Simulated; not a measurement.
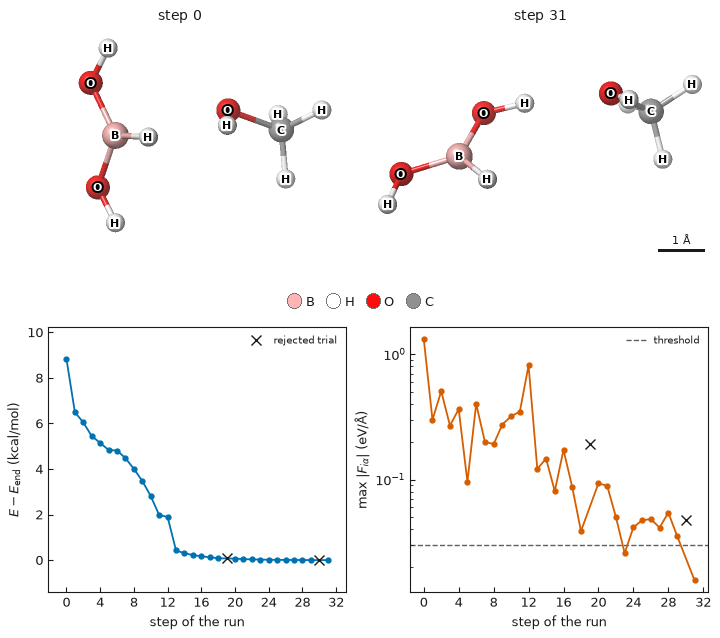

First and last geometry of a relaxation of CH7BO3, with the history of the run. The picture is a ball-and-stick view, seen at a tilt.

The run was meant to prepare an end point of a later path (reaction) calculation, from a guessed geometry; whether the relaxed structure still is that end point isn't judged here.

Level of theory: RHF/6-31G* in the program.

The input:
```yaml
crystal:
  periodic: [false, false, false]
  atoms:
    - { symbol: B, position_ang: [-0.079524, -0.563321, -0.360397] }
    - { symbol: H, position_ang: [-0.342793, -0.901128, 0.754875] }
    - { symbol: O, position_ang: [1.167125, -0.742375, -0.855376] }
    - { symbol: H, position_ang: [1.772829, -1.108948, -0.230525] }
    - { symbol: O, position_ang: [-1.027643, -0.096699, -1.197208] }
    - { symbol: H, position_ang: [-1.845695, 0.092757, -0.764691] }
    - { symbol: O, position_ang: [-0.098481, 1.443367, 1.319615] }
    - { symbol: C, position_ang: [0.659006, 2.401771, 2.008235] }
    - { symbol: H, position_ang: [1.659669, 2.043134, 2.234697] }
    - { symbol: H, position_ang: [0.7423, 3.264079, 1.362974] }
    - { symbol: H, position_ang: [0.176688, 2.703989, 2.933513] }
    - { symbol: H, position_ang: [-0.15388, 0.620375, 1.828288] }
basis:
  gaussian: { orbitals: "6-31G*" }
hamiltonian:
  xc: hf
relax:
  f_tol: 0.03
  max_steps: 50
output:
  orbitals: {}
```

Launched with:
```bash
dft run input.yaml --threads 1 --pin off --max-ram 2048MiB --backend cpu --events-out ev --progress --plain --runs-dir out
```

Question: Did the run converge, and what did it change?

Answer: It converged. The energy falls by 8.83 kcal/mol in 29 accepted moves (31 points after the start). Largest force component: 1.3 eV/Å at the start, 0.016 eV/Å at the end. The line search rejected the trial steps at points 19, 30 of the run, counted from 0. The forces were under the threshold at step 23 (counted from 0), but the run went on from there. H4 moves most after the best rigid fit: 2.04 Å. Largest moves by element: H 2.04 Å, O 1.31 Å, B 0.58 Å, C 0.46 Å. Some distances before and after: O7–H12 0.969 → 0.947 Å, B1–O5 1.348 → 1.340 Å, O5–H6 0.945 → 0.952 Å, B1–H2 1.195 → 1.202 Å.

```json
{"step": "0", "E − E(0), kcal/mol": "0.00", "largest force component, eV/Å": "1.3276", "note": ""}
{"step": "1", "E − E(0), kcal/mol": "-2.34", "largest force component, eV/Å": "0.2999", "note": ""}
{"step": "2", "E − E(0), kcal/mol": "-2.79", "largest force component, eV/Å": "0.5077", "note": ""}
{"step": "3", "E − E(0), kcal/mol": "-3.39", "largest force component, eV/Å": "0.2697", "note": ""}
{"step": "4", "E − E(0), kcal/mol": "-3.69", "largest force component, eV/Å": "0.3646", "note": ""}
{"step": "5", "E − E(0), kcal/mol": "-4.00", "largest force component, eV/Å": "0.0959", "note": ""}
{"step": "6", "E − E(0), kcal/mol": "-4.02", "largest force component, eV/Å": "0.4018", "note": ""}
{"step": "7", "E − E(0), kcal/mol": "-4.36", "largest force component, eV/Å": "0.2005", "note": ""}
{"step": "8", "E − E(0), kcal/mol": "-4.83", "largest force component, eV/Å": "0.1919", "note": ""}
{"step": "9", "E − E(0), kcal/mol": "-5.36", "largest force component, eV/Å": "0.2751", "note": ""}
{"step": "10", "E − E(0), kcal/mol": "-6.02", "largest force component, eV/Å": "0.3201", "note": ""}
{"step": "11", "E − E(0), kcal/mol": "-6.85", "largest force component, eV/Å": "0.3487", "note": ""}
{"step": "12", "E − E(0), kcal/mol": "-6.94", "largest force component, eV/Å": "0.8149", "note": ""}
{"step": "13", "E − E(0), kcal/mol": "-8.41", "largest force component, eV/Å": "0.1216", "note": ""}
{"step": "14", "E − E(0), kcal/mol": "-8.53", "largest force component, eV/Å": "0.1471", "note": ""}
{"step": "16", "E − E(0), kcal/mol": "-8.66", "largest force component, eV/Å": "0.1727", "note": ""}
{"step": "17", "E − E(0), kcal/mol": "-8.71", "largest force component, eV/Å": "0.0870", "note": ""}
{"step": "18", "E − E(0), kcal/mol": "-8.75", "largest force component, eV/Å": "0.0388", "note": ""}
{"step": "19", "E − E(0), kcal/mol": "-8.73", "largest force component, eV/Å": "0.1926", "note": "rejected"}
{"step": "20", "E − E(0), kcal/mol": "-8.77", "largest force component, eV/Å": "0.0934", "note": ""}
{"step": "21", "E − E(0), kcal/mol": "-8.79", "largest force component, eV/Å": "0.0891", "note": ""}
{"step": "22", "E − E(0), kcal/mol": "-8.80", "largest force component, eV/Å": "0.0502", "note": ""}
{"step": "23", "E − E(0), kcal/mol": "-8.81", "largest force component, eV/Å": "0.0259", "note": ""}
{"step": "24", "E − E(0), kcal/mol": "-8.82", "largest force component, eV/Å": "0.0416", "note": ""}
{"step": "25", "E − E(0), kcal/mol": "-8.82", "largest force component, eV/Å": "0.0474", "note": ""}
{"step": "27", "E − E(0), kcal/mol": "-8.83", "largest force component, eV/Å": "0.0414", "note": ""}
{"step": "28", "E − E(0), kcal/mol": "-8.83", "largest force component, eV/Å": "0.0545", "note": ""}
{"step": "29", "E − E(0), kcal/mol": "-8.83", "largest force component, eV/Å": "0.0356", "note": ""}
{"step": "30", "E − E(0), kcal/mol": "-8.83", "largest force component, eV/Å": "0.0475", "note": "rejected"}
{"step": "31", "E − E(0), kcal/mol": "-8.83", "largest force component, eV/Å": "0.0157", "note": ""}
```

Limits of the set-up: Hartree-Fock leaves out electron correlation.

The run behind this (12 atoms in its input) took 57 s (wall time) on one thread of Arm Neoverse V1, with a peak memory of 0.16 GiB. The host was shared, so the time is rough. The program was a development build.
